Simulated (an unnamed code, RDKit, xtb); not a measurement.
# Isomers of C4H4FNS2, a sample narrowed down, part 2 of 2

Which of a sample of isomers of C4H4FNS2 is the most stable in the gas at 298.15 K, and what are its properties? The sample is small against all isomers, and the most stable one of this formula need not be in it.

xtb, the unnamed code and PySCF; isolated molecules.

## (6) After refinement

| label | spin | r2SCAN-D4/def2-SVP (kcal/mol) | PBE0-D3(BJ)/def2-SVP, relaxed (kcal/mol) | time |
| --- | --- | --- | --- | --- |
| c191a | singlet | 0.0 | 0.0 | 29 s |
| c873a | singlet | 5.3 | 3.4 | 22 s |
| c251a | singlet | 5.6 | 3.5 | 19 s |
| c532b | singlet | 7.6 | 7.1 | 9 s |
| c194a | singlet | 8.6 | 7.4 | 12 s |
| c663a | singlet | 9.8 | 10.3 | 5.4 s |

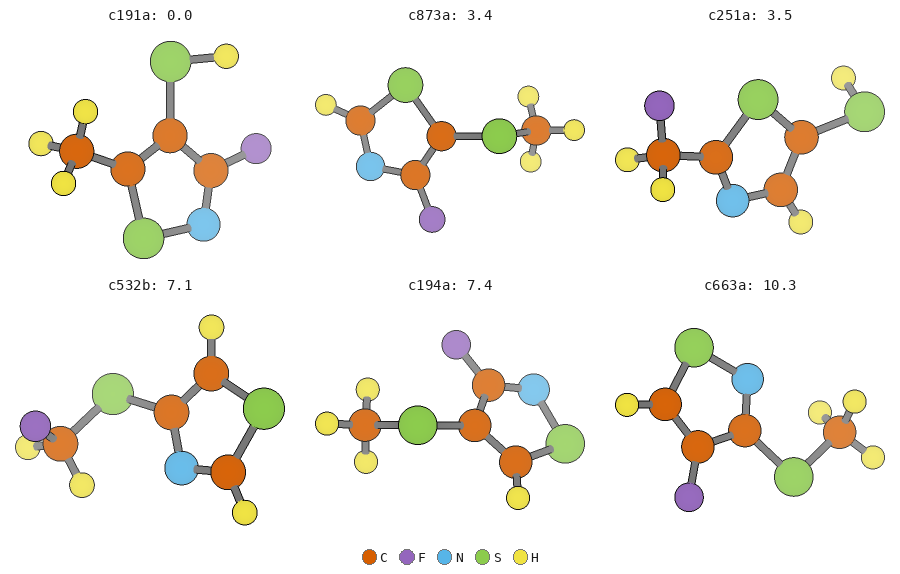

The relaxed structures, with energies at PBE0-D3(BJ)/def2-SVP in kcal/mol.

## (7) Are they minima? Harmonic frequencies

The lowest few in one piece go on as finalists (c663a drops out). In this search the thermal terms come from GFN2-xTB at its own nearest minimum. The first, c191a:

The input, start.xyz:

```xyz
12
c191a
C     -0.987768    -0.335585     0.223319
C     -0.037628    -0.050222    -0.883459
C      1.840565     0.186653    -2.172209
C      1.328734    -0.222931    -0.901177
F      3.125718     0.098237    -2.448026
N      1.008530     0.615312    -3.063715
S     -0.516798     0.591468    -2.411474
S      2.292714    -0.763105     0.464743
H     -1.121251     0.544359     0.873179
H     -0.590338    -1.152329     0.844871
H     -1.977517    -0.626273    -0.156739
H      3.121404    -1.555086    -0.250425
```

On the command line:

```sh
xtb start.xyz --gfn 2 --ohess tight
```

The log of the run, cut to the lines that bear on the results:

```text
* xtb version 6.7.1
[...]
          :  # basis functions                  48          :
[...]
          :  # electrons                        44          :
[...]
          :  Hamiltonian                  GFN2-xTB          :
[...]
          :  net charge                          0          :
          :  unpaired electrons                  0          :
[...]
   *** convergence criteria satisfied after 12 iterations ***
[...]
   *** GEOMETRY OPTIMIZATION CONVERGED AFTER 14 ITERATIONS ***
[...]
   *** convergence criteria satisfied after 3 iterations ***
[...]
         ::                     SUMMARY                     ::
         :::::::::::::::::::::::::::::::::::::::::::::::::::::
         :: total energy             -24.742815278600 Eh    ::
         :: gradient norm              0.000236256659 Eh/a0 ::
         :: HOMO-LUMO gap              2.883616196954 eV    ::
         ::.................................................::
         :: SCC energy               -24.970031866742 Eh    ::
         :: -> isotropic ES            0.022302933765 Eh    ::
         :: -> anisotropic ES         -0.000083217133 Eh    ::
         :: -> anisotropic XC          0.006611924045 Eh    ::
         :: -> dispersion             -0.011607706221 Eh    ::
         :: repulsion energy           0.227216588142 Eh    ::
         :: add. restraining           0.000000000000 Eh    ::
         :: total charge               0.000000000000 e     ::
         :::::::::::::::::::::::::::::::::::::::::::::::::::::
[...]
        22        2.0000           -0.3875452             -10.5456 (HOMO)
        23                         -0.2815741              -7.6620 (LUMO)
[...]
molecular dipole:
                 x           y           z       tot (Debye)
 q only:       -0.940      -0.107       0.673
   full:       -0.678      -0.199       0.778       2.672
molecular quadrupole (traceless):
[...]
          | TOTAL ENERGY              -24.742815278601 Eh   |
          | TOTAL ENTHALPY            -24.661519519229 Eh   |
          | TOTAL FREE ENERGY         -24.705031269070 Eh   |
          | GRADIENT NORM               0.000236220752 Eh/α |
[...]
```

## (8) Thermal terms of the finalists

As xtb prints them, at 298.15 K, with its own treatment of low modes:

| label | SMILES | spin | lowest mode (cm⁻¹) | zero-point (kcal/mol) | G − E (kcal/mol) |
| --- | --- | --- | --- | --- | --- |
| c191a | Cc1snc(F)c1S | singlet | 43 | 45.0 | 23.7 |
| c873a | CSc1scnc1F | singlet | 20 | 46.3 | 25.2 |
| c251a | FCc1ncc(S)s1 | singlet | 33 | 45.0 | 23.5 |
| c532b | FCSc1cscn1 | singlet | 37 | 46.4 | 25.2 |
| c194a | CSc1csnc1F | singlet | 26 | 46.4 | 25.3 |

## (9) Energies at the top level

Each finalist gets a single point at CCSD(T)/def2-SVP + MP2/def2-TZVPP - MP2/def2-SVP.

c191a, CCSD(T)/def2-SVP:

The input, input.yaml:

```yaml
basis:
  gaussian: {orbitals: def2-SVP}
crystal:
  periodic: [false, false, false]
  atoms:
    - symbol: C
      position_ang: [-0.987768, -0.335585, 0.223319]
    - symbol: C
      position_ang: [-0.037628, -0.050222, -0.883459]
    - symbol: C
      position_ang: [1.840565, 0.186653, -2.172209]
    - symbol: C
      position_ang: [1.328734, -0.222931, -0.901177]
    - symbol: F
      position_ang: [3.125718, 0.098237, -2.448026]
    - symbol: N
      position_ang: [1.008530, 0.615312, -3.063715]
    - symbol: S
      position_ang: [-0.516798, 0.591468, -2.411474]
    - symbol: S
      position_ang: [2.292714, -0.763105, 0.464743]
    - symbol: H
      position_ang: [-1.121251, 0.544359, 0.873179]
    - symbol: H
      position_ang: [-0.590338, -1.152329, 0.844871]
    - symbol: H
      position_ang: [-1.977517, -0.626273, -0.156739]
    - symbol: H
      position_ang: [3.121404, -1.555086, -0.250425]
correlation: {method: ccsd_t, frozen_orbitals: {"N": 1, F: 1, C: 1, S: 5, H: 0}}
```

On the command line:

```sh
dft run input.yaml --threads 4 --pin off --max-ram 7830MiB --events-out events.jsonl --progress --plain --runs-dir runs
```

The log of the run, cut to the lines that bear on the results:

```text
Warning: RAYON_NUM_THREADS=4 ignored (pool sized by the plan → 4); use --threads N
Functional definition: HF
  name "HF"
[...]
1384 factors; integrals over basis functions are off by at most 1.5e-3 eV
[...]
mean field -29993.09944019 eV, -1102.2260743741 hartree, gradient 1.5e-6 eV, S^2 0.000000; 0 other end points of the search recorded, 0 dependent functions left out
16 core orbitals not correlated: weight in the atoms' cores, before any rotation towards them, 1.000 or more for the frozen orbitals, at most 0.000 for the correlated occupied ones
reference -29993.09944019 eV, -1102.2260743741 hartree; 22, 22 occupied and 102, 102 virtual orbitals, 1384 factors
second order -30.88016828 eV of doubles, -0.00000000 eV of singles
cycle   1  -31.00778137 eV  change   -1.3e-1 eV  update   1.5e-1
[...]
cycle  10  -32.09743295 eV  change    5.9e-6 eV  update   2.2e-5
perturbative correction -1.25141654 eV, -0.0459887096 hartree
Total energy: -30026.44828968 eV, -1103.4516219880 hartree
```

Run time: 7.8 s. Hardware: 4 threads of AMD EPYC 9R45 (Zen 5), shared host; peak memory 1.1 GiB.

## (10) c191a at MP2/def2-TZVPP

The input, input.yaml:

```yaml
crystal:
  periodic: [false, false, false]
  atoms:
    - {symbol: C, position_ang: [-0.987768, -0.335585, 0.223319]}
    - {symbol: C, position_ang: [-0.037628, -0.050222, -0.883459]}
    - {symbol: C, position_ang: [1.840565, 0.186653, -2.172209]}
    - {symbol: C, position_ang: [1.328734, -0.222931, -0.901177]}
    - {symbol: F, position_ang: [3.125718, 0.098237, -2.448026]}
    - {symbol: N, position_ang: [1.008530, 0.615312, -3.063715]}
    - {symbol: S, position_ang: [-0.516798, 0.591468, -2.411474]}
    - {symbol: S, position_ang: [2.292714, -0.763105, 0.464743]}
    - {symbol: H, position_ang: [-1.121251, 0.544359, 0.873179]}
    - {symbol: H, position_ang: [-0.590338, -1.152329, 0.844871]}
    - {symbol: H, position_ang: [-1.977517, -0.626273, -0.156739]}
    - {symbol: H, position_ang: [3.121404, -1.555086, -0.250425]}
basis:
  gaussian:
    orbitals: def2-TZVPP
correlation:
  method: mp2
  frozen_orbitals: {"N": 1, F: 1, C: 1, S: 5, H: 0}
```

On the command line:

```sh
dft run input.yaml --threads 4 --pin off --max-ram 7830MiB --events-out events.jsonl --progress --plain --runs-dir runs
```

The log of the run:

```text
Warning: RAYON_NUM_THREADS=4 ignored (pool sized by the plan → 4); use --threads N
Functional definition: HF
  name "HF"
  exchange = exact_x
  correlation = 0
1987 factors; integrals over basis functions are off by at most 8.7e-4 eV
mean field evaluation 1: about -30005.8993 eV, gradient 3.9e1 eV
mean field evaluation 2: about -30006.4546 eV, gradient 3.9e1 eV
mean field evaluation 4: about -30010.5487 eV, gradient 5.4e0 eV
mean field evaluation 8: about -30010.6595 eV, gradient 6.3e-1 eV
mean field evaluation 16: about -30010.6622 eV, gradient 1.7e-6 eV
mean field -30010.66219407 eV, -1102.8714936747 hartree, gradient 1.7e-6 eV, S^2 0.000000; 0 other end points of the search recorded, 0 dependent functions left out
16 core orbitals not correlated: weight in the atoms' cores, before any rotation towards them, 1.000 or more for the frozen orbitals, at most 0.000 for the correlated occupied ones
reference -30010.66219407 eV, -1102.8714936747 hartree; 22, 22 occupied and 288, 288 virtual orbitals, 1987 factors
second order -38.99643087 eV of doubles, -0.00000000 eV of singles
Total energy: -30049.65862494 eV, -1104.3045860764 hartree
```

Run time: 3.3 s. Hardware: 4 threads of AMD EPYC 9R45 (Zen 5), shared host; peak memory 1.2 GiB.

## (11) c873a at CCSD(T)/def2-SVP

The input, input.yaml:

```yaml
basis:
  gaussian:
    orbitals: def2-SVP
crystal:
  periodic: [false, false, false]
  atoms:
    - {symbol: C, position_ang: [-1.639667, -0.562183, -0.337603]}
    - {symbol: C, position_ang: [0.795144, 0.243743, -1.302716]}
    - {symbol: C, position_ang: [3.099281, 0.508180, -0.575203]}
    - {symbol: C, position_ang: [1.687747, -0.753873, -1.628473]}
    - {symbol: F, position_ang: [1.351323, -1.833140, -2.295408]}
    - {symbol: "N", position_ang: [2.962070, -0.611537, -1.226548]}
    - {symbol: S, position_ang: [-0.893101, 0.356397, -1.713488]}
    - {symbol: S, position_ang: [1.672256, 1.452568, -0.414150]}
    - {symbol: H, position_ang: [-1.419101, -0.079620, 0.624571]}
    - {symbol: H, position_ang: [-1.291587, -1.604055, -0.331274]}
    - {symbol: H, position_ang: [-2.725432, -0.545004, -0.509576]}
    - {symbol: H, position_ang: [4.049353, 0.848149, -0.156088]}
correlation:
  method: ccsd_t
  frozen_orbitals: {"N": 1, F: 1, C: 1, S: 5, H: 0}
```

On the command line:

```sh
dft run input.yaml --threads 4 --pin off --max-ram 7830MiB --events-out events.jsonl --progress --plain --runs-dir runs
```

The log of the run, cut to the lines that bear on the results:

```text
Warning: RAYON_NUM_THREADS=4 ignored (pool sized by the plan → 4); use --threads N
Functional definition: HF
  name "HF"
[...]
1386 factors; integrals over basis functions are off by at most 1.4e-3 eV
[...]
mean field -29992.94930329 eV, -1102.2205569448 hartree, gradient 1.7e-6 eV, S^2 0.000000; 0 other end points of the search recorded, 0 dependent functions left out; unrestricted orbitals would lower it
16 core orbitals not correlated: weight in the atoms' cores, before any rotation towards them, 1.000 or more for the frozen orbitals, at most 0.000 for the correlated occupied ones
reference -29992.94930329 eV, -1102.2205569448 hartree; 22, 22 occupied and 102, 102 virtual orbitals, 1386 factors
second order -30.85594035 eV of doubles, -0.00000000 eV of singles
cycle   1  -30.98496493 eV  change   -1.3e-1 eV  update   1.4e-1
[...]
cycle  10  -32.06241920 eV  change    7.2e-7 eV  update   2.4e-5
perturbative correction -1.25693156 eV, -0.0461913827 hartree
Total energy: -30026.26865405 eV, -1103.4450205003 hartree
```

It took 8.1 s on 4 threads of AMD EPYC 9R45 (Zen 5), shared host; peak memory 1.1 GiB.

For c873a, c251a, c532b, c194a the log finds that unrestricted Hartree-Fock orbitals lie lower, a sign to watch the closed-shell reference there.

## (12) The ranking

Energies in kcal/mol from c191a; G adds the thermal terms to the CCSD(T)/def2-SVP + MP2/def2-TZVPP - MP2/def2-SVP energy. The columns left of the relaxed level are at the tight-binding geometries.

| label | SMILES | spin | GFN2-xTB | HF/STO-3G | r2SCAN-D4/def2-SVP | PBE0-D3(BJ)/def2-SVP | HF/def2-SVP | MP2/def2-SVP | CCSD(T)/def2-SVP + MP2/def2-TZVPP - MP2/def2-SVP | G | share at equilibrium | T1 |
| --- | --- | --- | --- | --- | --- | --- | --- | --- | --- | --- | --- | --- |
| c191a | Cc1snc(F)c1S | singlet | 0.0 | 0.0 | 0.0 | 0.0 | 0.0 | 0.0 | 0.0 | 0.0 | 99.8 % | 0.014 |
| c251a | FCc1ncc(S)s1 | singlet | 6.0 | 5.5 | 5.6 | 3.5 | -0.7 | 2.0 | 3.8 | 3.6 | 0.2 % | 0.014 |
| c873a | CSc1scnc1F | singlet | 8.9 | -2.0 | 5.3 | 3.4 | 3.5 | 4.0 | 4.9 | 6.3 | < 0.1 % | 0.014 |
| c194a | CSc1csnc1F | singlet | 9.0 | 2.4 | 8.6 | 7.4 | 7.2 | 7.8 | 4.9 | 6.5 | < 0.1 % | 0.014 |
| c532b | FCSc1cscn1 | singlet | 9.4 | 2.1 | 7.6 | 7.1 | 6.1 | 6.4 | 5.3 | 6.8 | < 0.1 % | 0.014 |

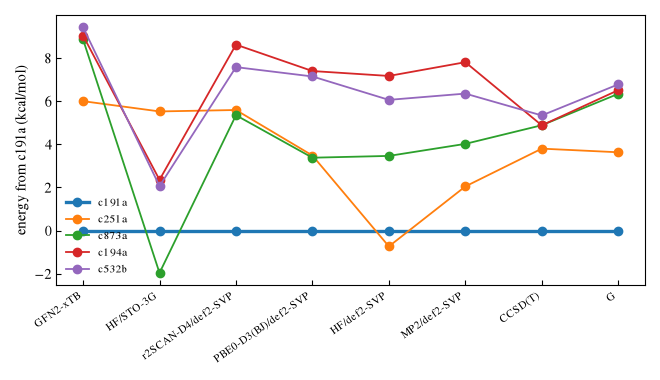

The finalists at each level, measured from c191a.

Lowest found: c191a, `Cc1snc(F)c1S`, a singlet. Bond lengths: C1–C2 1.486 Å, C2–C4 1.377 Å, C3–C4 1.430 Å, C3–F5 1.317 Å, C3–N6 1.293 Å, C2–S7 1.725 Å, N6–S7 1.659 Å, C4–S8 1.757 Å, C1–H9 1.102 Å, C1–H10 1.101 Å, C1–H11 1.099 Å, S8–H12 1.351 Å. Some angles: C1–C2–C4 128.3°, C1–C2–S7 123.6°, C4–C2–S7 108.1°, C2–C4–C3 109.3°, C2–C4–S8 124.9°, C3–C4–S8 125.6°, C4–C3–F5 121.1°, C4–C3–N6 118.5°, F5–C3–N6 120.4°, C3–N6–S7 108.4°.

```xyz
12

C    -0.9878   -0.3356    0.2233
C    -0.0376   -0.0502   -0.8835
C     1.8406    0.1867   -2.1722
C     1.3287   -0.2229   -0.9012
F     3.1257    0.0982   -2.4480
N     1.0085    0.6153   -3.0637
S    -0.5168    0.5915   -2.4115
S     2.2927   -0.7631    0.4647
H    -1.1213    0.5444    0.8732
H    -0.5903   -1.1523    0.8449
H    -1.9775   -0.6263   -0.1567
H     3.1214   -1.5551   -0.2504
```

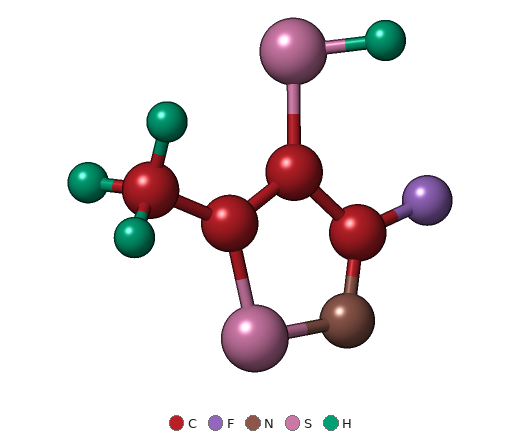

The lowest structure found, seen from a chosen angle (carbon red, fluorine purple, nitrogen brown, sulfur pink, hydrogen teal).

## (13) What came out

The summary covers parts 1 to 2.

```
                                 quantity                                                                     value
                   lowest structure found                                                     Cc1snc(F)c1S, singlet
                            next finalist                           FCc1ncc(S)s1, singlet, 3.6 kcal/mol higher in G
share at equilibrium, among the finalists                                                                    99.8 %
                                   funnel  17 starts, 16 minima at GFN2-xTB, 13 screening runs, 6 relaxed, 5 ranked
```

**Reading.** The lowest structure found is `Cc1snc(F)c1S`. Among the finalists first place is clear (3.6 kcal/mol); structures outside the list aren't covered. GFN2-xTB, r2SCAN-D4/def2-SVP, PBE0-D3(BJ)/def2-SVP and MP2/def2-SVP already put its bonding pattern lowest among the structures in one piece; HF/STO-3G favours the singlet CSc1scnc1F; HF/def2-SVP favours the singlet FCc1ncc(S)s1. Lowest found is not proven lowest: the search is finite, and each finalist counts with one conformer. Patterns outside the rules of the enumeration were met only by chance.
